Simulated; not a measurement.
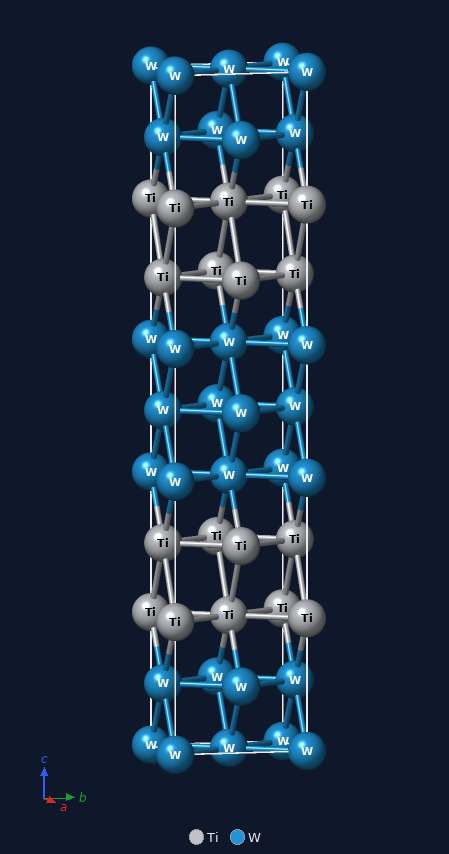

Crystal structure, ball-and-stick style, seen slightly off an axis. One conventional unit cell is framed, with atoms on its boundary repeated. Cell: a = 3.17 Å, b = 4.55 Å, c = 22.80 Å, α = 90.00°, β = 90.00°, γ = 90.00°.

It goes back to a structure type filled with these elements by a generator (whether the compound takes this form wasn't checked). Earlier steps of the study may have refined or changed the cell and positions. It went into a calculation with the program.

**Caption:**

The structure is one of Ti2W3. The structure has Fmmm (No. 69) symmetry and a face-centred orthorhombic lattice. Counting shared atoms by their share gives 8 Ti, 12 W, or 20 atoms. Around each Ti lie six Ti and two W in a distorted cubic arrangement (about 2.8 to 2.9 Å to Ti, 2.7 Å to W). W takes two kinds of site: 4a with eight W in a cubic arrangement at about 2.7 Å; 8i with six W and two Ti in a cubic arrangement (about 2.8 Å to W, 2.7 Å to Ti). Not all metal-metal contacts are counted. The bonds build a three-dimensional framework.

Setup: unnamed code, DFT PBE, scalar-relativistic, plane waves, PAW; plane-wave cutoff 420 eV, k-points about 0.17 Å⁻¹ apart, Gaussian smearing of 0.1 eV, no spin polarisation.

**Does it come out as a metal, or with a gap?**

A metal: bands cross the Fermi level.

**List the Bader charges.**

Ti +0.47 e; W -0.48 to +0.01 e.

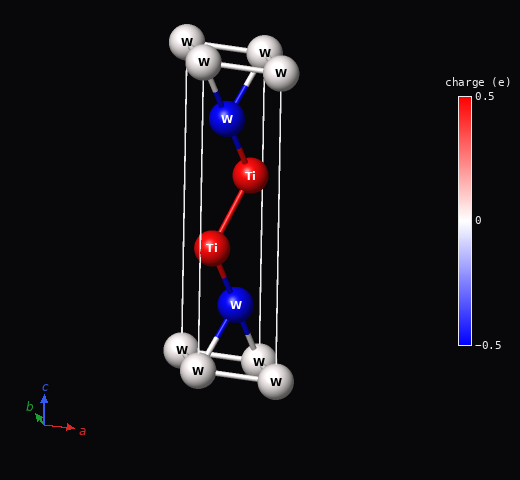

The atoms coloured by those charges. The run's cell of 5 atoms is drawn in a reduced setting, so axes and origin can differ from the first picture.

**Does this geometry sit at a stationary point of the energy?**

Yes. All forces vanish to within 0.01 eV/Å. The pressure is 0.0 GPa, close to zero.

Run time: the PBE single point behind this (5 atoms in its input) needed 4.3 min (wall time) on one thread of AMD EPYC 7R43 (Zen 3), with a peak memory of 1.8 GiB. Launch command: `dft run input.yaml --threads 1 --pin off --max-ram 3072MiB --backend cpu --events-out ev --progress --plain --runs-dir out`. The host was shared, and the program was a development build.
